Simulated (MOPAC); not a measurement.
# Geometry relaxation, with input and output: C2H4AlN (part 1 of 2)

- system: C2H4AlN
- method: PM6-DH2X, closed shell, dispersion DH2X, COSMO solvent thf (MOPAC 23.2.5)

The geometry comes from this level: GFN2-xTB.

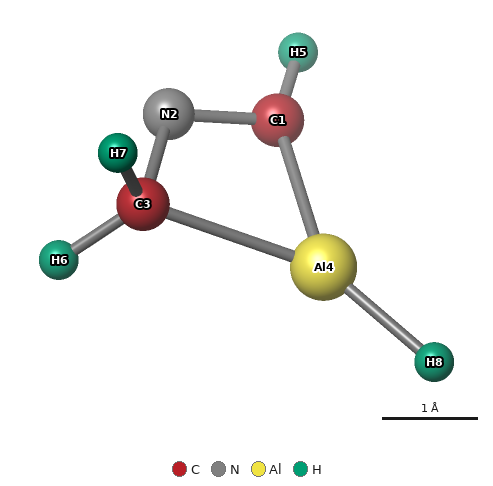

**Figure 1.** The input geometry (ball-and-stick view, seen at a tilt; atoms are numbered from 1 in the order of the input). Sticks mark near contacts.

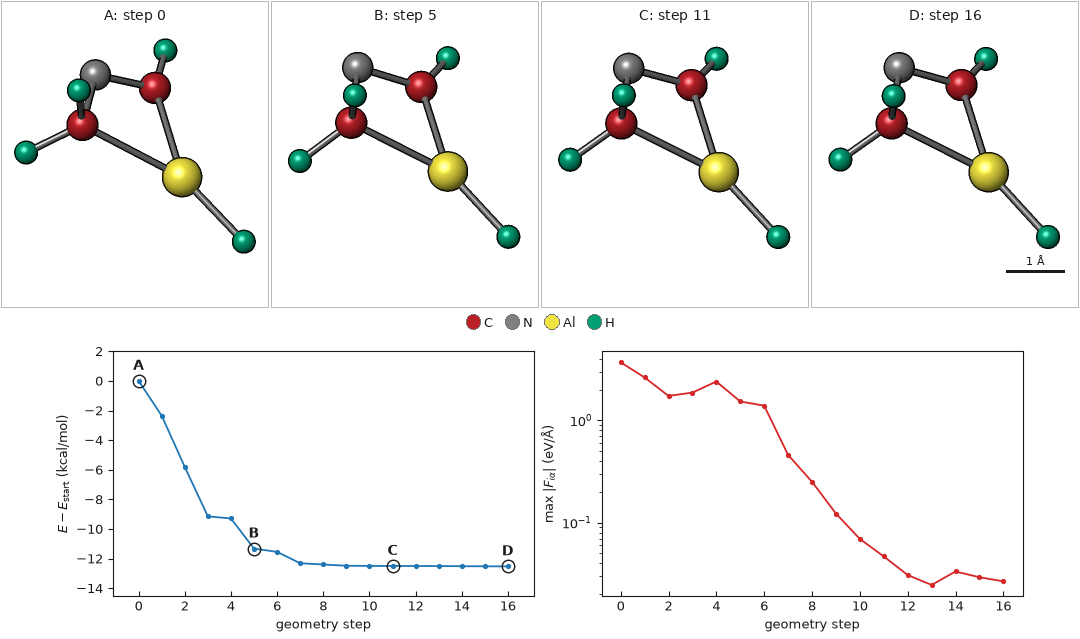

**Figure 2.** Frames of the relaxation (ball-and-stick view, seen at a tilt) above the curves, on which the letters mark them (steps are counted from 0).

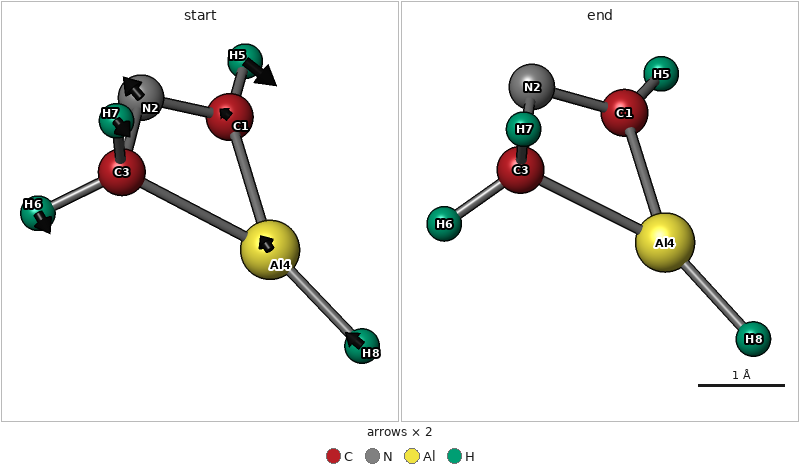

**Figure 3.** Before (left) and after (right) the relaxation, at one scale (ball-and-stick view, seen at a tilt). The black arrows give the displacements, magnified 2 times. The largest move after the best rigid fit is that of H5, 0.24 Å. Largest moves by element: H 0.24 Å, N 0.17 Å, Al 0.11 Å, C 0.08 Å. Among the contacts that change: N2–C3 1.437 → 1.505 Å, C3–Al4 2.046 → 1.991 Å, C1–Al4 2.029 → 1.978 Å, C1–N2 1.267 → 1.301 Å. Among the angles that change: Al4–C1–H5 152.9° → 135.5°, N2–C1–H5 117.2° → 130.1°, C1–N2–C3 116.5° → 107.8°. Over 16 geometry steps the energy falls by 12.5 kcal/mol. The largest force component goes from 3.7 to 0.027 eV/Å. (Atoms are counted from 1 in the order of the input.)

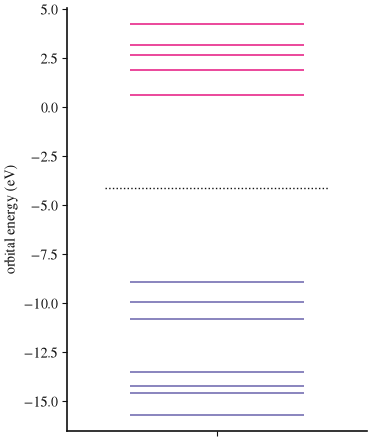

**Figure 4.** Orbital energies near the frontier; the dotted line parts filled from empty levels, and levels within 0.02 eV of each other stand side by side. Highest filled −8.92 eV, lowest empty 0.64 eV, 9.56 eV apart.

These pictures come from the run below.

### The input (run.mop)
```
PM6-DH2X SINGLET EPS=7.43 EF CYCLES=200 THREADS=1 AUX(PRECISION=6)
job C2H4AlN

C     -1.114740 +1     0.545390 +1    -0.532170 +1
N     -0.084110 +1     1.115520 +1    -0.064670 +1
C      0.951380 +1     0.256150 +1     0.439300 +1
Al    -0.300990 +1    -1.264880 +1    -0.111950 +1
H     -1.903560 +1     1.184820 +1    -0.916990 +1
H      1.145190 +1     0.503990 +1     1.490140 +1
H      1.885860 +1     0.467880 +1    -0.094550 +1
H     -0.579030 +1    -2.808870 +1    -0.209120 +1
```

Run as:
```bash
mopac run.mop
```

### Log
```
MOPAC v23.2.5
PM6-DH2X CALCULATION RESULTS

 *  PM6-DH2X   - CORRECT DISPERSION, HALOGEN AND HYDROGEN BOND TERMS USING PM6-DH2X
 *  SINGLET    - SPIN STATE DEFINED AS A SINGLET
 *  EPS=7.43   - USE COSMO IMPLICIT SOLVATION MODEL
 *  EF         - USE EF ROUTINE FOR MINIMUM SEARCH
 *  THREADS=1  - MULTI-THREADING NOT USED
 *  CYCLES=    - DO A MAXIMUM OF 200 STEPS
 *  AUX        - OUTPUT AUXILIARY INFORMATION
PM6-DH2X SINGLET EPS=7.43 EF CYCLES=200 THREADS=1 AUX(PRECISION=6)
 job C2H4AlN

   ATOM   CHEMICAL          X               Y               Z
  NUMBER   SYMBOL      (ANGSTROMS)     (ANGSTROMS)     (ANGSTROMS)

     1       C         -1.11474000  *   0.54539000  *  -0.53217000  *
     2       N         -0.08411000  *   1.11552000  *  -0.06467000  *
     3       C          0.95138000  *   0.25615000  *   0.43930000  *
     4      Al         -0.30099000  *  -1.26488000  *  -0.11195000  *
     5       H         -1.90356000  *   1.18482000  *  -0.91699000  *
     6       H          1.14519000  *   0.50399000  *   1.49014000  *
     7       H          1.88586000  *   0.46788000  *  -0.09455000  *
     8       H         -0.57903000  *  -2.80887000  *  -0.20912000  *

          CARTESIAN COORDINATES

    NO.       ATOM           X           Y           Z

     1         C         -1.1147      0.5454     -0.5322
     2         N         -0.0841      1.1155     -0.0647
     3         C          0.9514      0.2561      0.4393
     4        Al         -0.3010     -1.2649     -0.1119
     5         H         -1.9036      1.1848     -0.9170
     6         H          1.1452      0.5040      1.4901
     7         H          1.8859      0.4679     -0.0945
     8         H         -0.5790     -2.8089     -0.2091

           Empirical Formula: C2 H4 N Al  =     8 atoms

      MOLECULAR POINT GROUP   :   Cs

 SINGLET STATE CALCULATION

      RHF CALCULATION, NO. OF DOUBLY OCCUPIED LEVELS = 10

          Geometry optimization using EF

          *********************************************
          *                                           *
          *                 WARNING                   *
          *                                           *
          *********************************************

          Dispersion parameters missing for Aluminum

          *********************************************
          *                                           *
          *              END OF WARNING               *
          *                                           *
          *********************************************

          DIAGONAL MATRIX USED AS START HESSIAN

 CYCLE:     1 TIME:   0.004 TIME LEFT:  2.00D  GRAD.:   107.135 HEAT:  94.38626
 CYCLE:     2 TIME:   0.004 TIME LEFT:  2.00D  GRAD.:   112.819 HEAT:  92.03675
 CYCLE:     3 TIME:   0.004 TIME LEFT:  2.00D  GRAD.:    76.781 HEAT:  88.57240
 CYCLE:     4 TIME:   0.004 TIME LEFT:  2.00D  GRAD.:    68.703 HEAT:  85.24079
 CYCLE:     5 TIME:   0.000 TIME LEFT:  2.00D  GRAD.:    86.231 HEAT:  85.09805
 CYCLE:     6 TIME:   0.004 TIME LEFT:  2.00D  GRAD.:    58.320 HEAT:  83.06295
 CYCLE:     7 TIME:   0.000 TIME LEFT:  2.00D  GRAD.:    54.779 HEAT:  82.84309
 CYCLE:     8 TIME:   0.004 TIME LEFT:  2.00D  GRAD.:    20.111 HEAT:  82.07556
 CYCLE:     9 TIME:   0.004 TIME LEFT:  2.00D  GRAD.:    13.395 HEAT:  81.99154
 CYCLE:    10 TIME:   0.000 TIME LEFT:  2.00D  GRAD.:     5.347 HEAT:  81.90636
 CYCLE:    11 TIME:   0.004 TIME LEFT:  2.00D  GRAD.:     2.791 HEAT:  81.89633
 CYCLE:    12 TIME:   0.004 TIME LEFT:  2.00D  GRAD.:     2.309 HEAT:  81.89102
 CYCLE:    13 TIME:   0.000 TIME LEFT:  2.00D  GRAD.:     1.630 HEAT:  81.88772
 CYCLE:    14 TIME:   0.004 TIME LEFT:  2.00D  GRAD.:     1.311 HEAT:  81.88464
 CYCLE:    15 TIME:   0.000 TIME LEFT:  2.00D  GRAD.:     1.582 HEAT:  81.87527
 CYCLE:    16 TIME:   0.004 TIME LEFT:  2.00D  GRAD.:     1.538 HEAT:  81.86965
 CYCLE:    17 TIME:   0.004 TIME LEFT:  2.00D  GRAD.:     0.870 HEAT:  81.86290

     GRADIENT =  0.87010 IS LESS THAN CUTOFF =  1.00000

 -------------------------------------------------------------------------------
 PM6-DH2X SINGLET EPS=7.43 EF CYCLES=200 THREADS=1 AUX(PRECISION=6)
 job C2H4AlN

     GEOMETRY OPTIMISED USING EIGENVECTOR FOLLOWING (EF).
     SCF FIELD WAS ACHIEVED

                              PM6-DH2X CALCULATION

          FINAL HEAT OF FORMATION =         81.86289 KCAL/MOL =     342.51434 KJ/MOL
          VAN DER WAALS AREA      =        110.08 SQUARE ANGSTROMS

          DIELECTRIC ENERGY       =         -0.34539 EV
          COSMO AREA              =        110.08 SQUARE ANGSTROMS
          COSMO VOLUME            =         99.53 CUBIC ANGSTROMS

          GRADIENT NORM           =          0.87010          =       0.30763 PER ATOM
          IONIZATION POTENTIAL    =          8.915826 EV
          HOMO LUMO ENERGIES (EV) =         -8.916  0.643
          NO. OF FILLED LEVELS    =         10
          MOLECULAR WEIGHT        =         69.0418         POINT GROUP:  Cs

          MOLECULAR DIMENSIONS (Angstroms)

            Atom       Atom       Distance
            H     7    H     5     4.04163
            H     8    N     2     3.99804
            H     6    H     5     1.73746

          SCF CALCULATIONS        =         20

          WALL-CLOCK TIME         =      0.051 SECONDS
          COMPUTATION TIME        =      0.053 SECONDS

   ATOM   CHEMICAL          X               Y               Z
  NUMBER   SYMBOL      (ANGSTROMS)     (ANGSTROMS)     (ANGSTROMS)

     1       C         -1.09400705  *   0.54999685  *  -0.52246950  *
     2       N         -0.08026709  *   1.22423053  *  -0.06414174  *
     3       C          0.94207356  *   0.23806181  *   0.43467131  *
     4      Al         -0.30166080  *  -1.21605664  *  -0.11540659  *
     5       H         -2.00825508  *   0.89293298  *  -0.95788874  *
     6       H          1.13248121  *   0.31053312  *   1.50965476  *
     7       H          1.89438875  *   0.28358006  *  -0.10182965  *
     8       H         -0.52045521  *  -2.75055578  *  -0.18204964  *

                             CARTESIAN COORDINATES

   1    C       -1.094007050     0.549996846    -0.522469503
   2    N       -0.080267090     1.224230527    -0.064141737
   3    C        0.942073561     0.238061813     0.434671310
   4   Al       -0.301660802    -1.216056638    -0.115406585
   5    H       -2.008255078     0.892932985    -0.957888739
   6    H        1.132481208     0.310533118     1.509654756
   7    H        1.894388747     0.283580061    -0.101829646
   8    H       -0.520455210    -2.750555783    -0.182049644

           Empirical Formula: C2 H4 N Al  =     8 atoms

      MOLECULAR POINT GROUP   :   Cs

                  EIGENVALUES
 -30.51630 -23.36989 -18.76292 -15.70660 -14.59380 -14.18938 -13.51886 -10.80168
  -9.95099  -8.91583   0.64306   1.91746   2.68184   3.20185   4.26421   5.97345
   6.37500   6.42199   6.81138   6.98042 100.17245 100.18328 101.03764 102.42736
 102.66394

              NET ATOMIC CHARGES AND DIPOLE CONTRIBUTIONS

  ATOM NO.   TYPE          CHARGE      No. of ELECS.   s-Pop       p-Pop       d-Pop
    1          C          -0.293480        4.2935     1.20763     3.08585
    2          N          -0.271557        5.2716     1.72766     3.54389
    3          C          -0.486228        4.4862     1.14089     3.34534
    4         Al           0.638291        2.3617     1.04663     1.27149     0.04359
    5          H           0.160488        0.8395     0.83951
    6          H           0.154883        0.8451     0.84512
    7          H           0.153679        0.8463     0.84632
    8          H          -0.056076        1.0561     1.05608
 DIPOLE           X         Y         Z       TOTAL
 POINT-CHG.    -0.645    -4.787    -0.190     4.834
 HYBRID         0.026     0.043     0.014     0.052
 SUM           -0.620    -4.744    -0.177     4.788

          ATOMIC ORBITAL ELECTRON POPULATIONS

     Atom    s        px        py        pz      x^2-y^2     xz        z^2       yz        xy
    1  C   1.20763   0.98432   1.19840   0.90312
    2  N   1.72766   1.08224   1.36127   1.10039
    3  C   1.14089   1.08528   1.12711   1.13294
    4 Al   1.04663   0.42028   0.73228   0.11893   0.01375   0.00292   0.00655   0.00636   0.01400
    5  H   0.83951
    6  H   0.84512
    7  H   0.84632
    8  H   1.05608

 *                    *
 * JOB ENDED NORMALLY *
 *                    *

 TOTAL JOB TIME:             0.05 SECONDS

 == MOPAC DONE ==
```
